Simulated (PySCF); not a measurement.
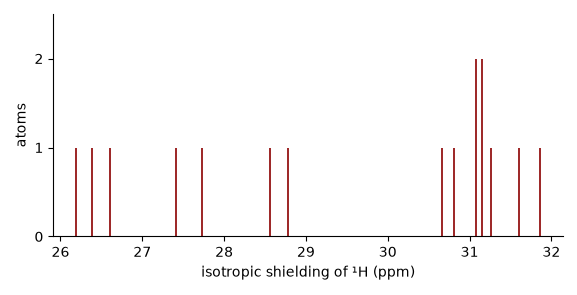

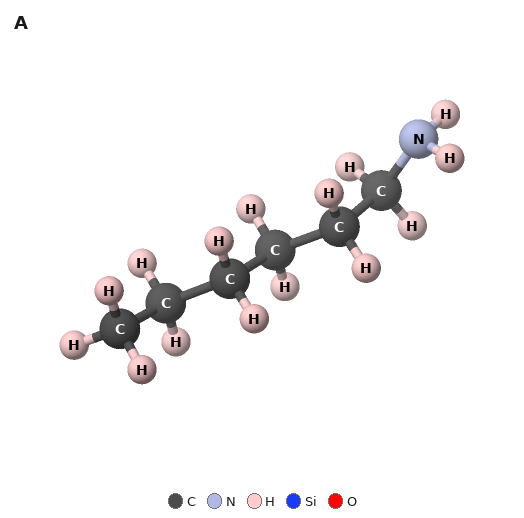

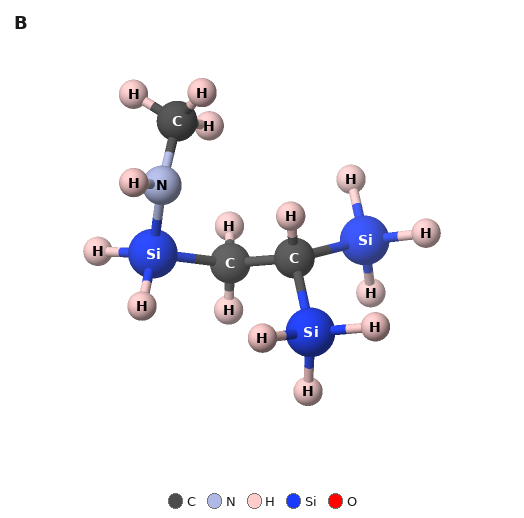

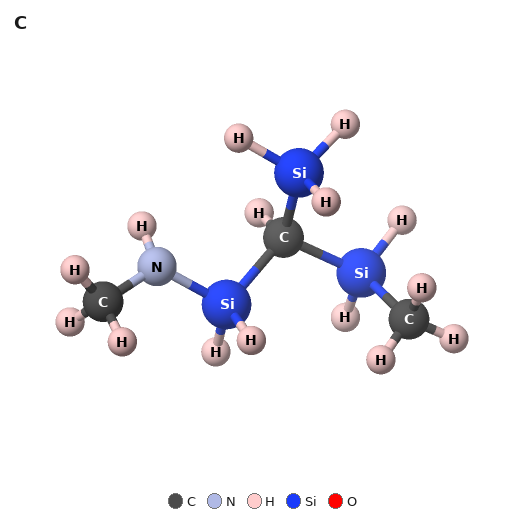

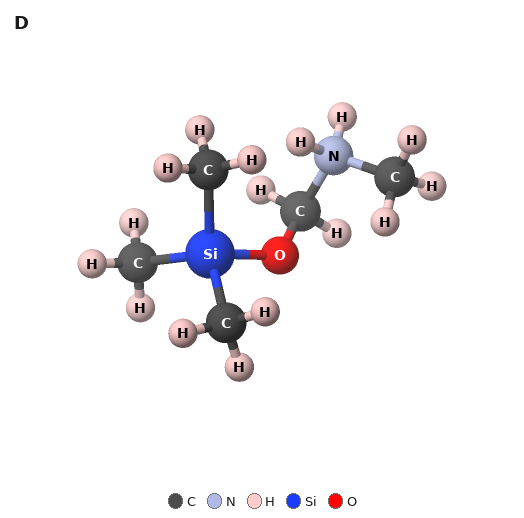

The sticks are computed shieldings of one of the molecules, for one fixed geometry (GFN2-xTB) with near-equal lines merged to their mean. Low shielding means a high chemical shift. Method: GIAO PBE0/pcSseg-1 NMR shielding, non-relativistic, gas phase (PySCF 2.14.0).

Question: Match the spectrum to a structure.

Answer: D, `C[NH2+]CO[Si](C)(C)C`. Its 16 H atoms give lines at 26.19, 26.38, 26.61, 27.42, 27.73, 28.56, 28.79, 30.66, 30.81, 31.08 (2 atoms), 31.15 (2 atoms), 31.26, 31.61, 31.86 ppm.

The geometry is semi-empirical. Around Si such bond lengths and angles can be off by a tenth of an ångström or more and by several degrees, and values that hang on the shape move with them.

Timing: 4 timed runs behind this (PBE0/pcSseg-1 NMR shielding; inputs of 22 to 24 atoms) took 36 to 45 s of wall time each, on one thread of Arm Neoverse V1 or Intel Xeon Platinum 8259CL. The hosts were shared with other jobs.
